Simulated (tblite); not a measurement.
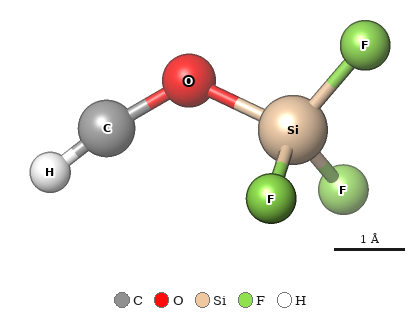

Fig. 1: The structure as given in the input (ball-and-stick view, seen at a tilt). Bond lengths as drawn: C–H 1.04 Å, C–O 1.39 Å, F–Si 1.65 to 1.69 Å and O–Si 1.77 Å.

Run report: CHF3OSi, geometry relaxation

- system: CHF3OSi, SMILES [CH]O[Si](F)(F)F
- method: GFN2-xTB geometry optimisation, gas phase (tblite 0.8.0)

Input file
```
{"job": {"kind": "relax", "xc": "GFN2-xTB", "basis": "xTB"}, "charge": 0, "multiplicity": 1}
C      1.386502     1.627888    -0.026015
O      0.405224     0.925127     0.666182
Si    -1.085793     0.306150    -0.051593
F     -0.743088    -1.106948    -0.911937
F     -1.742720     1.445906    -1.050167
F     -2.180971    -0.065901     1.172050
H      1.994873     2.174277    -0.661015
```

The first line tells a small driver script what to run in tblite; the rest is the geometry in Å.

Run on 1 CPU thread, shared host.

Run as:
```bash
OMP_NUM_THREADS=1 python <driver script> task.json out
```

Output
```
step      E/eV     max force
  0    -615.94022    4.582
  1    -616.59253    3.465
  2    -617.53070    5.526
  3    -618.04058    3.276
  4    -618.38715    2.034
  5    -618.56374    1.386
  6    -618.62922    0.733
  7    -618.65118    0.571
  8    -618.66974    0.514
  9    -618.68834    0.527
 10    -618.71495    0.418
 11    -618.73044    0.374
 12    -618.73632    0.190
 13    -618.73990    0.201
 14    -618.74287    0.231
 15    -618.74833    0.269
 16    -618.75488    0.339
 17    -618.75997    0.232
 18    -618.76195    0.099
 19    -618.76254    0.089
 20    -618.76327    0.136
 21    -618.76440    0.191
 22    -618.76560    0.160
 23    -618.76640    0.081
 24    -618.76698    0.079
 25    -618.76773    0.155
 26    -618.76899    0.244
 27    -618.77074    0.273
 28    -618.77223    0.184
 29    -618.77296    0.092
 30    -618.77331    0.080
 31    -618.77382    0.120
 32    -618.77466    0.167
 33    -618.77557    0.150
 34    -618.77614    0.086
 35    -618.77654    0.092
 36    -618.77703    0.104
 37    -618.77796    0.162
 38    -618.77969    0.237
 39    -618.78144    0.226
 40    -618.78257    0.121
 41    -618.78321    0.066
 42    -618.78359    0.078
 43    -618.78407    0.088
 44    -618.78602    0.112
 45    -618.78695    0.100
 46    -618.78773    0.072
 47    -618.78814    0.048
 48    -618.78854    0.051
 49    -618.78901    0.069
 50    -618.78943    0.051
 51    -618.79002    0.084
 52    -618.79050    0.105
 53    -618.79110    0.048
 54    -618.79181    0.099
 55    -618.79228    0.068
 56    -618.79297    0.067
 57    -618.79355    0.022
 58    -618.79365    0.022
 59    -618.79367    0.011
 60    -618.79368    0.004
```

Trajectory as extended XYZ (Å, eV, eV/Å), 31 frames, from step=0 to step=60
```
7
Properties=species:S:1:pos:R:3:forces:R:3 step=0 energy=-615.94022
C     1.3865    1.6279   -0.0260   -1.4720  -1.9970   3.8530
O     0.4052    0.9251    0.6662    0.1240   0.9980  -3.6150
Si   -1.0858    0.3061   -0.0516   -0.0170  -0.4890   0.4480
F    -0.7431   -1.1069   -0.9119   -0.7000   2.4330   1.4100
F    -1.7427    1.4459   -1.0502    0.7850  -1.6620   1.2490
F    -2.1810   -0.0659    1.1721    1.9470   0.6320  -2.1940
H     1.9949    2.1743   -0.6610   -0.6670   0.0840  -1.1500
7
Properties=species:S:1:pos:R:3:forces:R:3 step=2 energy=-617.53070
C     1.4033    1.5732    0.1718    4.9180   2.0350   1.4860
O     0.3745    0.9534    0.4836   -3.4310  -1.6950  -0.8830
Si   -1.0900    0.2834   -0.0385    3.1420   2.8620  -0.8020
F    -0.7817   -0.9781   -0.8355    0.3900  -2.0850  -1.1360
F    -1.7059    1.3568   -0.9862   -0.8950   0.6150  -0.7450
F    -2.0764   -0.0327    1.0570   -1.6110  -0.5110   2.2690
H     1.9102    2.1505   -0.7146   -2.5130  -1.2210  -0.1890
7
Properties=species:S:1:pos:R:3:forces:R:3 step=4 energy=-618.38715
C     1.4784    1.5777    0.2799    0.8540   0.4370   0.2280
O     0.3444    0.9582    0.3906    1.7720   0.8950  -0.1870
Si   -1.0254    0.3362   -0.0396   -1.0700  -0.9460  -0.5930
F    -0.7823   -0.9992   -0.8457    0.0540   0.0300   0.1320
F    -1.7259    1.3559   -0.9956   -0.6190   0.4450  -0.4430
F    -2.0793   -0.0330    1.0747    0.4880   0.2330  -0.0070
H     1.8241    2.1108   -0.7267   -1.4780  -1.0920   0.8700
7
Properties=species:S:1:pos:R:3:forces:R:3 step=6 energy=-618.62922
C     1.5291    1.5906    0.3329   -0.0920   0.1430  -0.3840
O     0.3888    0.9891    0.3369   -0.2430  -0.3110   0.1670
Si   -1.0232    0.3389   -0.0614   -0.0050   0.0550  -0.3670
F    -0.7787   -1.0114   -0.8472    0.0430   0.2660   0.2120
F    -1.7583    1.3696   -1.0138   -0.1120  -0.1420   0.1270
F    -2.0584   -0.0222    1.0828    0.6270   0.2930  -0.2390
H     1.7348    2.0518   -0.6927   -0.2180  -0.3040   0.4830
7
Properties=species:S:1:pos:R:3:forces:R:3 step=8 energy=-618.66974
C     1.5271    1.5938    0.3330   -0.3970  -0.2480   0.2140
O     0.3885    0.9810    0.3338   -0.0170  -0.1870   0.3130
Si   -1.0185    0.3463   -0.0821    0.1620   0.1910  -0.2100
F    -0.7744   -1.0057   -0.8402    0.1070  -0.1130  -0.0760
F    -1.7734    1.3680   -1.0140   -0.1970   0.0580  -0.0910
F    -2.0228   -0.0047    1.0751    0.2660   0.1790   0.1160
H     1.7076    2.0278   -0.6681    0.0760   0.1200  -0.2660
7
Properties=species:S:1:pos:R:3:forces:R:3 step=10 energy=-618.71495
C     1.4978    1.5837    0.3397    0.0610  -0.1080   0.3400
O     0.3821    0.9495    0.3701    0.1950   0.0290   0.3060
Si   -1.0080    0.3640   -0.1260   -0.1110  -0.0480  -0.0510
F    -0.7598   -1.0063   -0.8375    0.1020  -0.2780  -0.2950
F    -1.8080    1.3721   -1.0229   -0.1860   0.1850  -0.2880
F    -1.9550    0.0329    1.0742   -0.0510   0.0790   0.3400
H     1.6849    2.0106   -0.6601   -0.0100   0.1420  -0.3520
7
Properties=species:S:1:pos:R:3:forces:R:3 step=12 energy=-618.73632
C     1.4869    1.5768    0.3524    0.1830   0.0210  -0.0090
O     0.3825    0.9297    0.4055    0.0030   0.0350   0.1140
Si   -1.0073    0.3714   -0.1549   -0.1130  -0.1110   0.0480
F    -0.7468   -1.0156   -0.8481   -0.0020   0.0560  -0.1820
F    -1.8355    1.3806   -1.0397    0.0770  -0.0830  -0.1010
F    -1.9141    0.0604    1.0866   -0.0440   0.0710   0.1380
H     1.6684    2.0033   -0.6642   -0.1020   0.0110  -0.0080
7
Properties=species:S:1:pos:R:3:forces:R:3 step=14 energy=-618.74287
C     1.4949    1.5753    0.3534   -0.0520  -0.0550  -0.1310
O     0.3831    0.9317    0.4154   -0.0520   0.0030   0.0290
Si   -1.0124    0.3654   -0.1503    0.0810   0.0260   0.0590
F    -0.7462   -1.0144   -0.8626   -0.0400   0.1760  -0.0690
F    -1.8316    1.3766   -1.0485    0.1350  -0.1870   0.0070
F    -1.9179    0.0653    1.0980    0.0350   0.0710   0.0050
H     1.6641    2.0066   -0.6679   -0.1060  -0.0330   0.0990
7
Properties=species:S:1:pos:R:3:forces:R:3 step=16 energy=-618.75488
C     1.5026    1.5625    0.3514   -0.2860  -0.1410  -0.1150
O     0.3798    0.9317    0.4437    0.0520  -0.0200  -0.0330
Si   -1.0123    0.3587   -0.1406    0.2170   0.1580   0.0820
F    -0.7460   -0.9948   -0.9014   -0.0430   0.1470   0.0500
F    -1.8178    1.3505   -1.0707    0.0800  -0.1330   0.0280
F    -1.9080    0.0913    1.1229    0.0470   0.0110  -0.0910
H     1.6358    2.0066   -0.6678   -0.0690  -0.0210   0.0780
7
Properties=species:S:1:pos:R:3:forces:R:3 step=18 energy=-618.76195
C     1.4977    1.5491    0.3482   -0.0320  -0.0330  -0.0080
O     0.3785    0.9264    0.4629    0.0710  -0.0640   0.0230
Si   -1.0032    0.3621   -0.1353    0.0410   0.0760   0.0270
F    -0.7465   -0.9747   -0.9227    0.0020   0.0120   0.0530
F    -1.8092    1.3284   -1.0851   -0.0030   0.0170  -0.0390
F    -1.8923    0.1122    1.1338   -0.0330  -0.0370  -0.0290
H     1.6091    2.0030   -0.6643   -0.0470   0.0290  -0.0270
7
Properties=species:S:1:pos:R:3:forces:R:3 step=20 energy=-618.76327
C     1.4953    1.5466    0.3468    0.1310   0.0360  -0.0070
O     0.3822    0.9206    0.4659    0.0100  -0.0670   0.0470
Si   -1.0001    0.3675   -0.1347   -0.0610  -0.0100  -0.0170
F    -0.7463   -0.9719   -0.9190    0.0080   0.0060   0.0390
F    -1.8093    1.3280   -1.0877    0.0110   0.0280  -0.0310
F    -1.8915    0.1116    1.1312   -0.0400  -0.0220  -0.0090
H     1.6037    2.0039   -0.6649   -0.0600   0.0300  -0.0220
7
Properties=species:S:1:pos:R:3:forces:R:3 step=22 energy=-618.76560
C     1.5000    1.5413    0.3417    0.1520   0.0340  -0.0370
O     0.3936    0.9064    0.4760   -0.0580  -0.0180   0.0280
Si   -0.9981    0.3769   -0.1298   -0.0830  -0.0830  -0.0510
F    -0.7461   -0.9641   -0.9122    0.0130  -0.0110   0.0230
F    -1.8042    1.3272   -1.0978    0.0540   0.0270   0.0300
F    -1.8981    0.1082    1.1277   -0.0120   0.0260  -0.0140
H     1.5869    2.0106   -0.6680   -0.0660   0.0240   0.0210
7
Properties=species:S:1:pos:R:3:forces:R:3 step=24 energy=-618.76698
C     1.5078    1.5367    0.3364   -0.0310  -0.0590  -0.0290
O     0.3997    0.8996    0.4827   -0.0270   0.0270  -0.0140
Si   -0.9991    0.3787   -0.1257    0.0300  -0.0310  -0.0120
F    -0.7457   -0.9599   -0.9098    0.0190  -0.0540   0.0060
F    -1.7958    1.3268   -1.1035    0.0510   0.0380   0.0460
F    -1.9054    0.1076    1.1265    0.0040   0.0430  -0.0160
H     1.5725    2.0171   -0.6689   -0.0450   0.0350   0.0180
7
Properties=species:S:1:pos:R:3:forces:R:3 step=26 energy=-618.76899
C     1.5159    1.5263    0.3268   -0.2130  -0.1190  -0.0010
O     0.4027    0.8942    0.4889    0.0510   0.0260  -0.0530
Si   -0.9986    0.3758   -0.1236    0.1290   0.0500   0.0480
F    -0.7427   -0.9621   -0.9056    0.0200  -0.0790  -0.0110
F    -1.7806    1.3319   -1.1043    0.0240   0.0450   0.0180
F    -1.9133    0.1117    1.1230   -0.0010   0.0340   0.0020
H     1.5506    2.0287   -0.6678   -0.0090   0.0450  -0.0030
7
Properties=species:S:1:pos:R:3:forces:R:3 step=28 energy=-618.77223
C     1.5215    1.5043    0.3071   -0.1810  -0.0310   0.0120
O     0.4089    0.8805    0.4972    0.0780  -0.0400  -0.0690
Si   -0.9924    0.3733   -0.1215    0.0700   0.0440   0.0510
F    -0.7354   -0.9719   -0.8913    0.0050  -0.0330  -0.0170
F    -1.7525    1.3476   -1.1016    0.0140   0.0160  -0.0190
F    -1.9262    0.1203    1.1123   -0.0030   0.0250   0.0320
H     1.5101    2.0525   -0.6647    0.0170   0.0200   0.0100
7
Properties=species:S:1:pos:R:3:forces:R:3 step=30 energy=-618.77331
C     1.5179    1.4982    0.3014    0.0110   0.0610   0.0140
O     0.4128    0.8710    0.4987    0.0150  -0.0680  -0.0380
Si   -0.9887    0.3746   -0.1206   -0.0460  -0.0340  -0.0070
F    -0.7330   -0.9744   -0.8867   -0.0080   0.0050  -0.0050
F    -1.7440    1.3522   -1.1022    0.0270  -0.0010  -0.0100
F    -1.9278    0.1251    1.1100    0.0000   0.0270   0.0320
H     1.4967    2.0597   -0.6631    0.0020   0.0110   0.0140
7
Properties=species:S:1:pos:R:3:forces:R:3 step=32 energy=-618.77466
C     1.5126    1.4973    0.2993    0.1340   0.0990  -0.0070
O     0.4201    0.8526    0.4956   -0.0350  -0.0470   0.0020
Si   -0.9878    0.3735   -0.1190   -0.0890  -0.0770  -0.0520
F    -0.7315   -0.9759   -0.8855   -0.0400   0.0060   0.0050
F    -1.7319    1.3552   -1.1063    0.0290  -0.0200   0.0150
F    -1.9282    0.1355    1.1136    0.0120   0.0280   0.0020
H     1.4807    2.0683   -0.6602   -0.0100   0.0100   0.0330
7
Properties=species:S:1:pos:R:3:forces:R:3 step=34 energy=-618.77614
C     1.5097    1.4982    0.2966    0.0590   0.0380  -0.0190
O     0.4289    0.8291    0.4875    0.0020   0.0110   0.0230
Si   -0.9894    0.3660   -0.1185    0.0000  -0.0270  -0.0290
F    -0.7317   -0.9825   -0.8845   -0.0820  -0.0250   0.0020
F    -1.7115    1.3607   -1.1088    0.0020  -0.0340   0.0140
F    -1.9301    0.1522    1.1189    0.0200   0.0130  -0.0340
H     1.4581    2.0828   -0.6538    0.0000   0.0240   0.0420
7
Properties=species:S:1:pos:R:3:forces:R:3 step=36 energy=-618.77703
C     1.5122    1.4986    0.2938   -0.0750  -0.0350   0.0010
O     0.4334    0.8208    0.4843    0.0570   0.0270   0.0010
Si   -0.9888    0.3598   -0.1192    0.0920   0.0420   0.0210
F    -0.7374   -0.9895   -0.8838   -0.0800  -0.0490  -0.0060
F    -1.6999    1.3623   -1.1081   -0.0230  -0.0210  -0.0190
F    -1.9314    0.1611    1.1185    0.0110  -0.0050  -0.0210
H     1.4460    2.0934   -0.6480    0.0190   0.0390   0.0220
7
Properties=species:S:1:pos:R:3:forces:R:3 step=38 energy=-618.77969
C     1.5173    1.5008    0.2864   -0.2080  -0.1110   0.0260
O     0.4533    0.7937    0.4772    0.1090   0.0440  -0.0560
Si   -0.9788    0.3481   -0.1210    0.1230   0.0850   0.0640
F    -0.7667   -1.0112   -0.8781   -0.0430  -0.0390   0.0030
F    -1.6707    1.3624   -1.1101   -0.0330   0.0070  -0.0690
F    -1.9329    0.1838    1.1124    0.0170  -0.0260   0.0170
H     1.4125    2.1289   -0.6292    0.0360   0.0400   0.0130
7
Properties=species:S:1:pos:R:3:forces:R:3 step=40 energy=-618.78257
C     1.5145    1.5092    0.2865   -0.0880  -0.0820   0.0150
O     0.4798    0.7590    0.4613    0.0360   0.0340  -0.0610
Si   -0.9642    0.3387   -0.1250   -0.0100   0.0260   0.0190
F    -0.8074   -1.0350   -0.8710    0.0030   0.0110   0.0330
F    -1.6457    1.3582   -1.1170   -0.0010   0.0110  -0.0700
F    -1.9253    0.2099    1.1079    0.0420  -0.0290   0.0390
H     1.3823    2.1665   -0.6053    0.0190   0.0290   0.0260
7
Properties=species:S:1:pos:R:3:forces:R:3 step=42 energy=-618.78359
C     1.5077    1.5126    0.2919    0.0640  -0.0010  -0.0350
O     0.4890    0.7428    0.4495   -0.0560   0.0170  -0.0250
Si   -0.9614    0.3377   -0.1281   -0.0730  -0.0010  -0.0270
F    -0.8199   -1.0413   -0.8674    0.0010   0.0060   0.0280
F    -1.6401    1.3568   -1.1243    0.0190  -0.0140  -0.0310
F    -1.9155    0.2199    1.1117    0.0370  -0.0190   0.0290
H     1.3742    2.1780   -0.5959    0.0070   0.0130   0.0620
7
Properties=species:S:1:pos:R:3:forces:R:3 step=44 energy=-618.78602
C     1.5052    1.5121    0.2986    0.0630   0.0240  -0.0890
O     0.4902    0.7335    0.4258   -0.0460  -0.0030   0.0090
Si   -0.9667    0.3345   -0.1367   -0.0030  -0.0070  -0.0150
F    -0.8403   -1.0546   -0.8596   -0.0070   0.0260   0.0220
F    -1.6346    1.3539   -1.1400   -0.0150  -0.0340  -0.0090
F    -1.8945    0.2275    1.1241   -0.0040  -0.0020  -0.0050
H     1.3748    2.1996   -0.5747    0.0120  -0.0030   0.0880
7
Properties=species:S:1:pos:R:3:forces:R:3 step=46 energy=-618.78773
C     1.5123    1.5049    0.2927    0.0070   0.0090  -0.0640
O     0.4928    0.7298    0.4125    0.0050  -0.0120  -0.0140
Si   -0.9685    0.3338   -0.1406    0.0200   0.0120   0.0020
F    -0.8642   -1.0638   -0.8490    0.0230   0.0160   0.0030
F    -1.6261    1.3466   -1.1578   -0.0340  -0.0350   0.0140
F    -1.8827    0.2289    1.1302   -0.0290   0.0270  -0.0100
H     1.3704    2.2263   -0.5504    0.0090  -0.0170   0.0690
7
Properties=species:S:1:pos:R:3:forces:R:3 step=48 energy=-618.78854
C     1.5186    1.4975    0.2807   -0.0200  -0.0200  -0.0100
O     0.5005    0.7199    0.4075    0.0400   0.0020  -0.0320
Si   -0.9655    0.3336   -0.1395   -0.0150  -0.0010   0.0110
F    -0.8743   -1.0677   -0.8415    0.0360   0.0060  -0.0020
F    -1.6141    1.3425   -1.1661   -0.0380  -0.0210   0.0170
F    -1.8839    0.2358    1.1293   -0.0120   0.0380  -0.0160
H     1.3528    2.2449   -0.5329    0.0080  -0.0060   0.0340
7
Properties=species:S:1:pos:R:3:forces:R:3 step=50 energy=-618.78943
C     1.5230    1.4873    0.2652   -0.0150   0.0020  -0.0030
O     0.5189    0.6907    0.3858    0.0390   0.0130  -0.0250
Si   -0.9606    0.3299   -0.1412   -0.0340  -0.0380   0.0020
F    -0.8890   -1.0803   -0.8282    0.0250   0.0170   0.0030
F    -1.5938    1.3375   -1.1782   -0.0440  -0.0130   0.0130
F    -1.8798    0.2624    1.1295    0.0040   0.0350  -0.0220
H     1.3153    2.2791   -0.4955    0.0240  -0.0160   0.0320
7
Properties=species:S:1:pos:R:3:forces:R:3 step=52 energy=-618.79050
C     1.5235    1.4842    0.2622    0.0260  -0.0800   0.0620
O     0.5323    0.6683    0.3550    0.0160   0.0260  -0.0120
Si   -0.9596    0.3250   -0.1489    0.0090  -0.0350   0.0160
F    -0.9026   -1.0935   -0.8191    0.0070   0.0150   0.0010
F    -1.5944    1.3284   -1.1882   -0.0510  -0.0070  -0.0010
F    -1.8646    0.2905    1.1334   -0.0060   0.0180  -0.0220
H     1.2994    2.3037   -0.4568   -0.0010   0.0650  -0.0430
7
Properties=species:S:1:pos:R:3:forces:R:3 step=54 energy=-618.79181
C     1.5304    1.4771    0.2672    0.0380  -0.0360   0.0240
O     0.5385    0.6624    0.3187   -0.0340  -0.0590   0.0180
Si   -0.9613    0.3215   -0.1600    0.0450   0.0450  -0.0240
F    -0.9192   -1.1050   -0.8105    0.0160  -0.0240  -0.0220
F    -1.6193    1.3102   -1.2003   -0.0290  -0.0210   0.0090
F    -1.8424    0.3126    1.1374   -0.0580   0.0080   0.0410
H     1.3072    2.3276   -0.4150    0.0210   0.0860  -0.0460
7
Properties=species:S:1:pos:R:3:forces:R:3 step=56 energy=-618.79297
C     1.5390    1.4678    0.2659    0.0290   0.0240  -0.0060
O     0.5387    0.6643    0.3039   -0.0380  -0.0540   0.0120
Si   -0.9635    0.3229   -0.1636    0.0100   0.0620   0.0090
F    -0.9167   -1.1056   -0.8079    0.0170  -0.0540  -0.0320
F    -1.6467    1.2954   -1.2025   -0.0090  -0.0020  -0.0040
F    -1.8406    0.3220    1.1375   -0.0310   0.0000   0.0330
H     1.3239    2.3398   -0.3959    0.0220   0.0240  -0.0120
7
Properties=species:S:1:pos:R:3:forces:R:3 step=58 energy=-618.79365
C     1.5416    1.4656    0.2673    0.0020  -0.0080   0.0160
O     0.5244    0.6837    0.3250    0.0070   0.0020  -0.0050
Si   -0.9695    0.3291   -0.1574   -0.0150  -0.0010   0.0160
F    -0.8921   -1.0923   -0.8187    0.0030  -0.0080  -0.0040
F    -1.6663    1.2963   -1.1922   -0.0010   0.0070  -0.0050
F    -1.8573    0.3034    1.1374    0.0090   0.0010  -0.0070
H     1.3532    2.3208   -0.4239   -0.0040   0.0060  -0.0110
7
Properties=species:S:1:pos:R:3:forces:R:3 step=60 energy=-618.79368
C     1.5402    1.4671    0.2697    0.0000  -0.0030   0.0030
O     0.5237    0.6840    0.3262    0.0010   0.0000   0.0000
Si   -0.9699    0.3288   -0.1573    0.0000   0.0000  -0.0010
F    -0.8914   -1.0923   -0.8199    0.0000   0.0020   0.0010
F    -1.6653    1.2980   -1.1914    0.0000  -0.0010   0.0020
F    -1.8568    0.3025    1.1378    0.0000   0.0000  -0.0020
H     1.3535    2.3183   -0.4275   -0.0010   0.0020  -0.0020
```

Key numbers

| quantity | value |
| --- | --- |
| outcome | converged |
| total energy | −618.7937 eV |
| wall time | 0.66 s |
| peak memory | 0.18 GiB |

Hardware used: one thread of Arm Neoverse V1. The machine was shared with other jobs.
